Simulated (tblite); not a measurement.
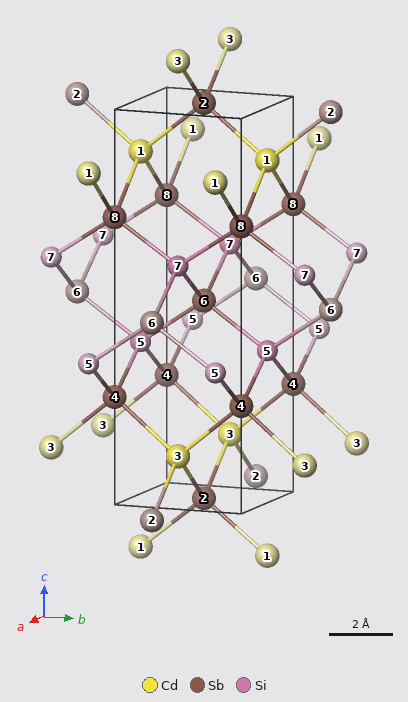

The structure as given in the input (ball-and-stick view of the cell of the calculation, seen slightly off an axis; neighbours outside the cell are drawn fainter; atoms are numbered from 1 in the order of the input). An atom can appear more than once, as a periodic image. Near neighbours in the periodic cell (some may lie outside the picture): Cd has 4 Sb at 2.78 to 2.82 Å; Sb has 4 Cd at 2.78 Å; Sb has 2 Cd at 2.82 Å and 2 Si at 2.62 Å; Si has 4 Sb at 2.62 to 2.64 Å; Sb has 4 Si at 2.64 Å.

## Single-point calculation, with input and output: CdSb2Si

System: CdSb2Si (8 atoms in the cell).
Method: GFN2-xTB tight binding on a periodic cluster of cells at the zone centre (tblite 0.8.0).

The structure was built on a prototype by a generator; it need not be a known phase. The run did not end well. The geometry comes from this level: r2SCAN.

Input:
```python
import json
from ase import Atoms
from ase.build import make_supercell
from ase.units import Bohr, GPa, Hartree
from tblite.interface import Calculator

atoms = Atoms(['Cd', 'Sb', 'Cd', 'Sb', 'Si', 'Sb', 'Si', 'Sb'],
              cell=[[4.38279596, 0.0, 0.0], [0.0, 4.38279596, 0.0], [0.0, 0.0, 12.83912703]],
              scaled_positions=[[0.5, 0.0, 0.866224008], [0.5, 0.5, 0.0], [0.0, 0.5, 0.133775992], [0.0, 0.0, 0.272573887], [0.5, 0.0, 0.384746334], [0.5, 0.5, 0.5], [0.0, 0.5, 0.615253666], [0.0, 0.0, 0.727426113]],
              pbc=True)
cluster = make_supercell(atoms, [[2, 0, 0], [0, 2, 0], [0, 0, 1]])
calc = Calculator('GFN2-xTB', cluster.numbers, cluster.positions / Bohr, lattice=cluster.cell[:] / Bohr, periodic=cluster.pbc)
calc.set('temperature', 0.02 / Hartree)
calc.set('max-iter', 150)
res = calc.singlepoint()
levels = res.get('orbital-energies') * Hartree
nv = round(res.get('orbital-occupations').sum() / 2)
cells = len(cluster) // len(atoms)
out = {'energy_per_cell': res.get('energy') * Hartree / cells, 'homo': levels[nv - 1], 'lumo': levels[nv],
       'stress': (-res.get('virial') * Hartree / cluster.get_volume() / GPa).tolist(), 'charges': res.get('charges')[:len(atoms)].tolist(), 'electrons': 2 * nv / cells}
json.dump(out, open('results.json', 'w'))
for key, value in out.items():
    print(key, value)
```

Run on 1 thread of Arm Neoverse V1, 24 GiB of memory available, shared host.

Launched with:
```bash
python run.py
```

The program's output:
```
------------------------------------------------------------
  cycle        total energy    energy error   density error
------------------------------------------------------------
      1     -53.39629881779  -5.3551462E+01   6.9581416E-01
      2    -0.2521929198897   5.3144106E+01   1.1048218E+00
      3     -14.42538921918  -1.4173196E+01   1.6017672E+00
      4     -25.61321648308  -1.1187827E+01   1.4405433E+00
      5     -21.79722577707   3.8159907E+00   1.5224532E+00
      6     -14.38956645253   7.4076593E+00   1.4073415E+00
      7     -47.52424505949  -3.3134679E+01   1.0634435E+00
      8      58.89457599742   1.0641882E+02   3.2153006E+00
      9      19.78976681379  -3.9104809E+01   2.9631951E+00
     10      8.743121246230  -1.1046646E+01   3.0976523E+00
     11      6.685934136016  -2.0571871E+00   3.1054150E+00
     12      5.097826183731  -1.5881080E+00   2.9206705E+00
     13     -16.33320710142  -2.1431033E+01   1.9397562E+00
     14     -28.53676046779  -1.2203553E+01   1.6565667E+00
     15     -32.14177326723  -3.6050128E+00   1.6328343E+00
     16     -44.68115234530  -1.2539379E+01   1.3976183E+00
     17     -44.79807062045  -1.1691828E-01   1.3975540E+00
     18     -46.29841514472  -1.5003445E+00   1.3243104E+00
     19     -46.52259243099  -2.2417729E-01   1.3239415E+00
     20     -45.78305021289   7.3954222E-01   1.3250045E+00
     21     -45.78575269993  -2.7024870E-03   1.3249585E+00
     22     -45.26339891568   5.2235378E-01   1.3316365E+00
     23     -45.89981635397  -6.3641744E-01   1.3437144E+00
     24     -47.87157170223  -1.9717553E+00   1.2700936E+00
     25     -48.20401995531  -3.3244825E-01   1.2318727E+00
     26     -47.23326763681   9.7075232E-01   1.2918757E+00
     27     -46.85817750961   3.7509013E-01   1.3015686E+00
     28     -46.25728540172   6.0089211E-01   1.2882882E+00
     29     -46.15365098245   1.0363442E-01   1.3057282E+00
     30     -46.57100447458  -4.1735349E-01   1.2918583E+00
     31     -47.57668561603  -1.0056811E+00   1.2633610E+00
     32     -47.21856395642   3.5812166E-01   1.2710459E+00
     33     -47.44586989857  -2.2730594E-01   1.2559025E+00
     34     -47.41038304659   3.5486852E-02   1.2580750E+00
     35     -47.41020039034   1.8265625E-04   1.2581005E+00
     36     -47.38772262624   2.2477764E-02   1.2615450E+00
     37     -47.57418045158  -1.8645783E-01   1.2353282E+00
     38     -47.72285204012  -1.4867159E-01   1.2103427E+00
     39     -47.80488579404  -8.2033754E-02   1.2035298E+00
     40     -48.67328779594  -8.6840200E-01   1.2151606E+00
     41     -49.72840535396  -1.0551176E+00   1.2109048E+00
     42     -50.30856938156  -5.8016403E-01   1.1885010E+00
     43     -50.36245368131  -5.3884300E-02   1.1911139E+00
     44     -50.71779784628  -3.5534416E-01   1.1849092E+00
     45     -50.71134453465   6.4533116E-03   1.1861725E+00
     46     -50.77684003253  -6.5495498E-02   1.1820932E+00
     47     -50.80751980023  -3.0679768E-02   1.1824553E+00
     48     -51.90444630804  -1.0969265E+00   1.1802801E+00
     49     -52.09208891012  -1.8764260E-01   1.1821341E+00
     50     -52.50962950959  -4.1754060E-01   1.2064942E+00
     51     -52.49450444843   1.5125061E-02   1.2058101E+00
     52     -52.52773421858  -3.3229770E-02   1.2163406E+00
     53     -52.47526135110   5.2472867E-02   1.2147830E+00
     54     -52.41530169427   5.9959657E-02   1.2197790E+00
     55     -52.43905110812  -2.3749414E-02   1.2219960E+00
     56     -52.36742958848   7.1621520E-02   1.2339531E+00
     57     -52.36165639672   5.7731918E-03   1.2325623E+00
     58     -52.34386716899   1.7789228E-02   1.2046716E+00
     59     -52.32776356517   1.6103604E-02   1.2038843E+00
     60     -52.42331781358  -9.5554248E-02   1.1856584E+00
     61     -52.34699816173   7.6319652E-02   1.1781278E+00
     62     -52.31074324348   3.6254918E-02   1.1726226E+00
     63     -52.05798325719   2.5275999E-01   1.1506471E+00
     64     -52.08361397495  -2.5630718E-02   1.1508680E+00
     65     -51.94597775924   1.3763622E-01   1.1493607E+00
     66     -52.14795159729  -2.0197384E-01   1.1503400E+00
     67     -52.11756995434   3.0381643E-02   1.1510904E+00
     68     -52.17330700820  -5.5737054E-02   1.1615950E+00
     69     -52.19279866654  -1.9491658E-02   1.1619282E+00
     70     -52.20389441220  -1.1095746E-02   1.1560399E+00
     71     -52.20875233228  -4.8579201E-03   1.1563971E+00
     72     -52.20617029595   2.5820363E-03   1.1568556E+00
     73     -52.15367917690   5.2491119E-02   1.1543500E+00
     74     -52.29915809011  -1.4547891E-01   1.1558724E+00
     75     -52.35944227013  -6.0284180E-02   1.1580387E+00
     76     -52.37562413574  -1.6181866E-02   1.1583815E+00
     77     -52.40380133959  -2.8177204E-02   1.1564027E+00
     78     -52.38776290889   1.6038431E-02   1.1554221E+00
     79     -52.35998821193   2.7774697E-02   1.1520040E+00
     80     -52.35778888855   2.1993234E-03   1.1518872E+00
     81     -52.34189728011   1.5891608E-02   1.1536350E+00
     82     -52.43386287288  -9.1965593E-02   1.1518592E+00
     83     -52.43791108856  -4.0482157E-03   1.1520385E+00
     84     -52.45297213204  -1.5061043E-02   1.1528684E+00
     85     -52.26219617096   1.9077596E-01   1.1503097E+00
     86     -52.25446720163   7.7289693E-03   1.1531360E+00
     87     -52.27714846252  -2.2681261E-02   1.1501971E+00
     88     -52.29120668275  -1.4058220E-02   1.1501079E+00
     89     -52.31219338802  -2.0986705E-02   1.1444237E+00
     90     -52.29493132988   1.7262058E-02   1.1444451E+00
     91     -52.31945141089  -2.4520081E-02   1.1429026E+00
     92     -52.30237588960   1.7075521E-02   1.1431742E+00
     93     -52.31011173343  -7.7358438E-03   1.1505190E+00
     94     -52.30289082907   7.2209044E-03   1.1505330E+00
     95     -52.39827435007  -9.5383521E-02   1.1543150E+00
     96     -52.56080107879  -1.6252673E-01   1.1522250E+00
     97     -52.66126791654  -1.0046684E-01   1.1407792E+00
     98     -52.73844709350  -7.7179177E-02   1.1299303E+00
     99     -52.76813926471  -2.9692171E-02   1.1066289E+00
    100     -53.45650444327  -6.8836518E-01   1.0999596E+00
    101     -53.85213579800  -3.9563135E-01   1.0462532E+00
    102     -53.86392718509  -1.1791387E-02   1.0482983E+00
    103     -53.86029562566   3.6315594E-03   1.0394765E+00
    104     -53.87271151635  -1.2415891E-02   1.0802959E+00
    105     -53.89668540924  -2.3973893E-02   1.0863123E+00
    106     -53.92594919330  -2.9263784E-02   1.0847756E+00
    107     -53.95741547016  -3.1466277E-02   1.1415335E+00
    108     -54.02217835974  -6.4762890E-02   1.0938539E+00
    109     -53.97723557162   4.4942788E-02   1.0882999E+00
    110     -54.11870995453  -1.4147438E-01   1.0464904E+00
    111     -54.12199881677  -3.2888622E-03   1.0459212E+00
    112     -54.11644071251   5.5581043E-03   1.0290236E+00
    113     -54.03529536018   8.1145352E-02   9.7715104E-01
    114     -54.03078346968   4.5118905E-03   9.7792322E-01
    115     -54.02100575942   9.7777103E-03   9.6184847E-01
    116     -53.85075198473   1.7025377E-01   8.9212581E-01
    117     -53.84806444973   2.6875350E-03   8.9333269E-01
    118     -52.43108139624   1.4169831E+00   8.5534097E-01
    119     -51.69911068268   7.3197071E-01   9.0004775E-01
    120     -51.89626789493  -1.9715721E-01   8.7335561E-01
    121     -51.95524439730  -5.8976502E-02   8.6970758E-01
    122     -51.48440745746   4.7083694E-01   8.8232442E-01
    123     -51.74254723528  -2.5813978E-01   8.6937905E-01
    124     -51.59160773592   1.5093950E-01   8.7174912E-01
    125     -51.19269153173   3.9891620E-01   8.7569527E-01
    126     -51.17694422046   1.5747311E-02   8.7190681E-01
    127     -51.09096881573   8.5975405E-02   9.0748701E-01
    128     -51.05423012780   3.6738688E-02   9.1893929E-01
    129     -51.13691294713  -8.2682819E-02   8.6984657E-01
    130     -51.15837997391  -2.1467027E-02   8.6637566E-01
    131     -51.18219664571  -2.3816672E-02   8.8454229E-01
    132     -51.19284737646  -1.0650731E-02   8.8193200E-01
    133     -51.09338484475   9.9462532E-02   8.7882371E-01
    134     -51.00306127471   9.0323570E-02   8.6932787E-01
    135     -51.00608766616  -3.0263914E-03   8.7331251E-01
    136     -51.00975660415  -3.6689380E-03   8.7188691E-01
    137     -52.98780425764  -1.9780477E+00   7.4319905E-01
    138     -52.01797066537   9.6983359E-01   7.6340595E-01
    139     -51.74374726759   2.7422340E-01   7.7594191E-01
    140     -51.83382587960  -9.0078612E-02   7.6624056E-01
    141     -52.24825368201  -4.1442780E-01   7.3783656E-01
    142     -52.39476469682  -1.4651101E-01   7.3205833E-01
    143     -52.18292972773   2.1183497E-01   7.4204599E-01
    144     -52.06775075966   1.1517897E-01   7.3106136E-01
    145     -51.95158842728   1.1616233E-01   7.3919975E-01
    146     -52.00270618910  -5.1117762E-02   7.3646002E-01
    147     -52.33472507792  -3.3201889E-01   7.1296966E-01
    148     -51.67529106170   6.5943402E-01   7.2357487E-01
    149     -51.68015205930  -4.8609976E-03   7.2420489E-01
    150     -51.55557217639   1.2457988E-01   7.2271649E-01
------------------------------------------------------------

 total:                                   3.445 sec
tblite.exceptions.TBLiteRuntimeError: SCF not converged in 150 cycles
```

What the run reported:

```tsv
quantity	value
outcome	not converged
space group (tolerance 0.01 Å)	P-4m2 (115)
wall time	4.1 s
peak memory	0.1 GiB
```

The run did not converge. Its last values are not results.
